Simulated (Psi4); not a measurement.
# CH3NO (SMILES C=NO): PBE/def2-TZVP

What is the energy change on altering one bond length of CH3NO at PBE/def2-TZVP? The job is set up through a Python script.

The results are computed with Psi4 1.11.

### Step 1. The structure to begin with

CH3NO: 6 atoms, total charge 0, spin state singlet. As SMILES, `C=NO`. The shape is that of a PBE0-D4/def2-TZVP optimisation. This is one conformer, not always the lowest.

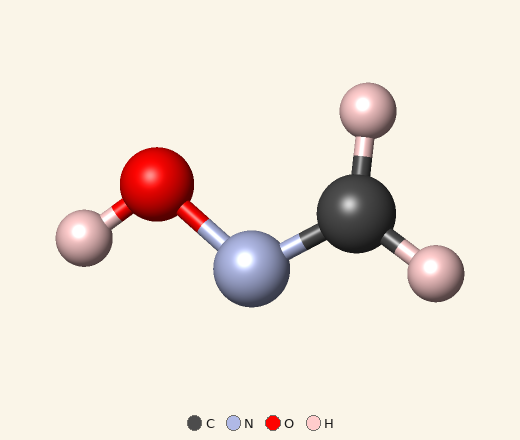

The structure, seen from a chosen angle (carbon dark grey, nitrogen light blue, oxygen red, hydrogen pink).

### Step 2. Energy and forces at PBE/def2-TZVP

The input, ch3no.xyz:

```xyz
6
CH3NO
C     -0.641460     0.275060    -0.529500
N     -0.060370    -0.588400     0.185960
O      1.092090    -0.094130     0.757850
H     -1.557810    -0.036720    -1.015390
H     -0.256650     1.285210    -0.662960
H      1.424190    -0.841030     1.264030
```

The input, calc.py:

```python
import psi4

psi4.set_memory('1600 MB')
psi4.set_num_threads(1)
psi4.set_output_file('run.log', False)

with open('ch3no.xyz') as f:
    atoms = ''.join(f.readlines()[2:])
molecule = psi4.geometry('0 1\n' + atoms + 'symmetry c1')

psi4.set_options({
    'basis': 'def2-TZVP',
    'reference': 'rks',
    'puream': True,
    'e_convergence': 1e-09,
    'd_convergence': 1e-08,
    'scf_type': 'pk',
    'dft_radial_points': 99,
    'dft_spherical_points': 590,
})

result, w = psi4.gradient('pbe', return_wfn=True)
psi4.oeprop(w, 'QUADRUPOLE', 'LOWDIN_CHARGES', 'WIBERG_LOWDIN_INDICES')
print('gradient / Eh bohr^-1')
print(result.np.round(6))
print(f'energy = {w.energy():.10f} Eh')
```

Command:

```sh
$ python calc.py
```

run.log:

```text
[...]
  Running in c1 symmetry.
[...]
  Nuclear repulsion =   71.337756124117377
[...]
  Multiplicity = 1
[...]
  Nalpha       = 12
  Nbeta        = 12
[...]
    Number of basis functions: 111
[...]
   @RKS iter   1:  -169.42780935004583   -1.66631e-01   6.90367e-03 ADIIS/DIIS
[...]
   @RKS iter  11:  -169.69598062702033   -1.13687e-11   9.90213e-09 DIIS
[...]
    Orbital Energies [Eh]
    ---------------------
    Doubly Occupied:
       1A    -18.797742     2A    -14.039346     3A     -9.908288
       4A     -1.013793     5A     -0.791257     6A     -0.558623
       7A     -0.484488     8A     -0.421880     9A     -0.375196
      10A     -0.374314    11A     -0.240183    12A     -0.235732
[...]
  @RKS Final Energy:  -169.69598062702033
   => Energetics <=
    Nuclear Repulsion Energy =             71.3377561241173765
    One-Electron Energy =                -372.0127406409733339
    Two-Electron Energy =                 152.7730543033642334
    DFT Exchange-Correlation Energy =     -21.7940504135286197
    Empirical Dispersion Energy =           0.0000000000000000
    VV10 Nonlocal Energy =                  0.0000000000000000
    Total Energy =                       -169.6959806270203330
[...]
  -Total Gradient:
     Atom            X                  Y                   Z
    ------   -----------------  -----------------  -----------------
       1        0.007065205569    -0.009093019367     0.008160313385
       2        0.002919493785     0.017704375710    -0.004868028441
       3       -0.008947831069    -0.013761256935    -0.000630206793
       4        0.004178484908     0.001246226894     0.002283471513
       5       -0.001392760128    -0.005343839140     0.001130221467
       6       -0.003821075938     0.009247033360    -0.006074584177
[...]
 Multipole Moments:
 ------------------------------------------------------------------------------------
     Multipole            Electronic (a.u.)      Nuclear  (a.u.)        Total (a.u.)
 ------------------------------------------------------------------------------------
 L = 1.  Multiply by 2.5417464519 to convert [e a0] to [Debye]
 Dipole X            :          0.9242910           -0.8937618            0.0305292
 Dipole Y            :         -0.7226267            0.7604033            0.0377765
 Dipole Z            :          0.8882098           -0.8825308            0.0056789
 Magnitude           :                                                    0.0489014
 L = 2.  Multiply by 1.3450342976 to convert [e a0^2] to [Debye ang]
 Quadrupole XX       :        -68.7986514           56.6869605          -12.1116909
 Quadrupole XY       :          7.5718403           -9.4023606           -1.8305203
[...]
```

On the terminal:

```text
gradient / Eh bohr^-1
[[ 0.007065 -0.009093  0.00816 ]
 [ 0.002919  0.017704 -0.004868]
 [-0.008948 -0.013761 -0.00063 ]
 [ 0.004178  0.001246  0.002283]
 [-0.001393 -0.005344  0.00113 ]
 [-0.003821  0.009247 -0.006075]]
energy = -169.6959806270 Eh
```

Wall time 25 s (1 thread of Intel Xeon Platinum 8488C (Sapphire Rapids), shared host); peak memory 0.62 GiB.

### Step 3. The distorted shape at the same level

The input, calc.py:

```python
import psi4

psi4.set_memory(1600000000)
psi4.set_num_threads(1)
psi4.core.set_output_file('output.dat', False)

molecule = psi4.geometry("""
C
N 1 1.262977
O 2 1.378233 1 111.99986
H 1 1.6246 2 116.52661 3 -179.99936
H 1 1.089171 2 122.74686 3 0.00093
H 3 0.961441 2 103.22024 1 179.99954
units angstrom
symmetry c1
no_reorient
no_com
""")

psi4.set_options({
    'puream': True,
    'e_convergence': 1e-09,
    'd_convergence': 1e-08,
    'scf_type': 'pk',
    'dft_radial_points': 99,
    'dft_spherical_points': 590,
})

e_tot, wfn = psi4.gradient('pbe/def2-TZVP', molecule=molecule, return_wfn=True)
psi4.oeprop(wfn, 'LOWDIN_CHARGES', 'DIPOLE', 'WIBERG_LOWDIN_INDICES', title='PBE')
print('gradient / Eh bohr^-1')
print(e_tot.np.round(6))
print(f'energy = {wfn.energy():.10f} Eh')
```

Command:

```sh
$ python calc.py
```

output.dat:

```text
[...]
  Running in c1 symmetry.
[...]
  Nuclear repulsion =   69.752146419887637
[...]
  Multiplicity = 1
[...]
  Nalpha       = 12
  Nbeta        = 12
[...]
    Number of basis functions: 111
[...]
   @RKS iter   1:  -169.29968250418131   -1.45340e-01   7.23464e-03 ADIIS/DIIS
[...]
   @RKS iter  12:  -169.62252726441577   -3.01270e-12   4.78403e-09 DIIS
[...]
    Orbital Energies [Eh]
    ---------------------
    Doubly Occupied:
       1A    -18.804283     2A    -14.044546     3A     -9.946442
       4A     -1.019834     5A     -0.793516     6A     -0.540060
       7A     -0.490733     8A     -0.416613     9A     -0.379834
      10A     -0.324533    11A     -0.242409    12A     -0.239452
[...]
  @RKS Final Energy:  -169.62252726441577
   => Energetics <=
    Nuclear Repulsion Energy =             69.7521464198876373
    One-Electron Energy =                -368.7845401479562497
    Two-Electron Energy =                 151.0696975161658031
    DFT Exchange-Correlation Energy =     -21.6598310525129634
    Empirical Dispersion Energy =           0.0000000000000000
    VV10 Nonlocal Energy =                  0.0000000000000000
    Total Energy =                       -169.6225272644157656
[...]
  -Total Gradient:
     Atom            X                  Y                   Z
    ------   -----------------  -----------------  -----------------
       1       -0.000000198022    -0.073094956034     0.031547619923
       2       -0.000001168630    -0.024068060775     0.006116499639
       3        0.000000575539     0.020124490149     0.004329484504
       4        0.000001176285     0.081066619859    -0.040314714479
       5       -0.000000440556    -0.001313109404     0.010176577264
       6        0.000000055022    -0.002714675084    -0.011853200683
[...]
 Multipole Moments:
 ------------------------------------------------------------------------------------
     Multipole            Electronic (a.u.)      Nuclear  (a.u.)        Total (a.u.)
 ------------------------------------------------------------------------------------
 L = 1.  Multiply by 2.5417464519 to convert [e a0] to [Debye]
 Dipole X            :         -0.0000053            0.0000078            0.0000025
 Dipole Y            :         -0.9065930            0.7524381           -0.1541550
 Dipole Z            :          1.7236470           -1.6425251            0.0811219
 Magnitude           :                                                    0.1741968
[...]
```

The script printed:

```text
gradient / Eh bohr^-1
[[-0.0000e+00 -7.3095e-02  3.1548e-02]
 [-1.0000e-06 -2.4068e-02  6.1160e-03]
 [ 1.0000e-06  2.0124e-02  4.3290e-03]
 [ 1.0000e-06  8.1067e-02 -4.0315e-02]
 [-0.0000e+00 -1.3130e-03  1.0177e-02]
 [ 0.0000e+00 -2.7150e-03 -1.1853e-02]]
energy = -169.6225272644 Eh
```

Wall time 26 s (1 thread of Intel Xeon Platinum 8488C (Sapphire Rapids), shared host); peak memory 0.63 GiB.

### Step 4. Summary of results

Level: PBE/def2-TZVP.

| quantity | value |
| --- | --- |
| first shape: total energy | -169.69598 Eh |
| first shape: dipole moment | 0.12 D |
| first shape: HOMO energy | -6.41 eV |
| first shape: LUMO energy | -1.31 eV |
| first shape: HOMO–LUMO gap | 5.11 eV |
| first shape: largest force on an atom | 0.956 eV/Å |
| distorted shape: total energy | -169.62253 Eh |
| distorted shape: dipole moment | 0.44 D |
| distorted shape: HOMO energy | -6.52 eV |
| distorted shape: LUMO energy | -1.78 eV |
| distorted shape: HOMO–LUMO gap | 4.74 eV |
| distorted shape: largest force on an atom | 4.656 eV/Å |
| energy change with the C1–H4 bond stretched from 1.083 to 1.625 Å | 1.999 eV |

**Reading.** With the C1–H4 bond stretched from 1.083 to 1.625 Å the energy rises by 2.00 eV (193 kJ/mol). The first shape isn't relaxed at this level, so the change isn't measured from a minimum. The largest force (first shape) is 0.96 eV/Å: the shape isn't a stationary point for this species at this level.
